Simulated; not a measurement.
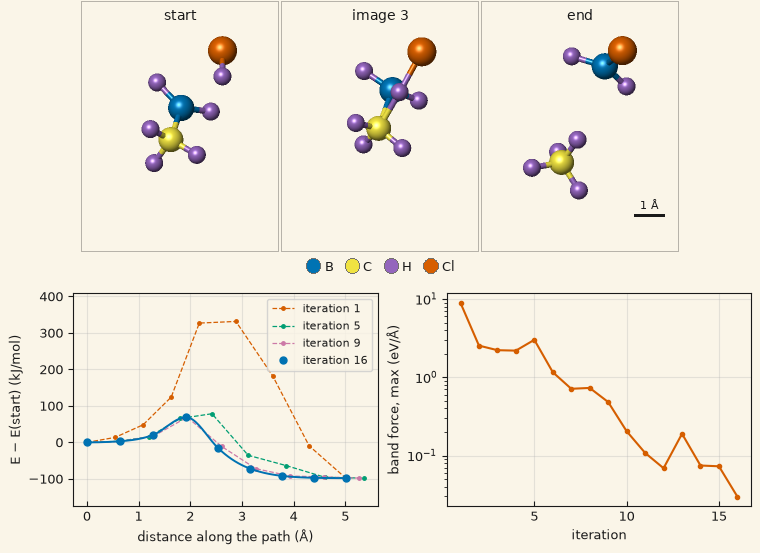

A nudged-elastic-band calculation for CH₆BCl, made up at the start of CH5B and HCl. Images are numbered from 0 (start) to 8 (end). The plot follows the band through its iterations. Style: ball-and-stick. Shown from a free direction.

All numbers below come from an electronic-structure code, RKS B3LYP/def2-SVP. Set-up: 7 movable images; climbing image; force threshold 0.03 eV/Å; iteration limit 60; starting path through a guess of the saddle point.

**Did the band converge, and can the barrier be trusted?**

The result is final at these settings. The band converged in 16 iterations. The largest component of the band force went from 8.9 to 0.03 eV/Å. The climbing image converged on the top of the path. Its vibrational analysis gives one imaginary mode (940i cm⁻¹), as a transition state must have. The first iteration put the highest image at 331.6 kJ/mol. The energy climbs by 69.0 kJ/mol to image 3 and then falls by 166.9 kJ/mol, so the end point sits at −97.9 kJ/mol.

Limits of the set-up: the start holds two separate molecules, 2.9 Å apart at their closest, whose relative position is a soft coordinate and is computed without a dispersion correction.

The run took 4.2 min on 1 thread of Arm Neoverse V2, on a shared host, peak memory 0.17 GiB.
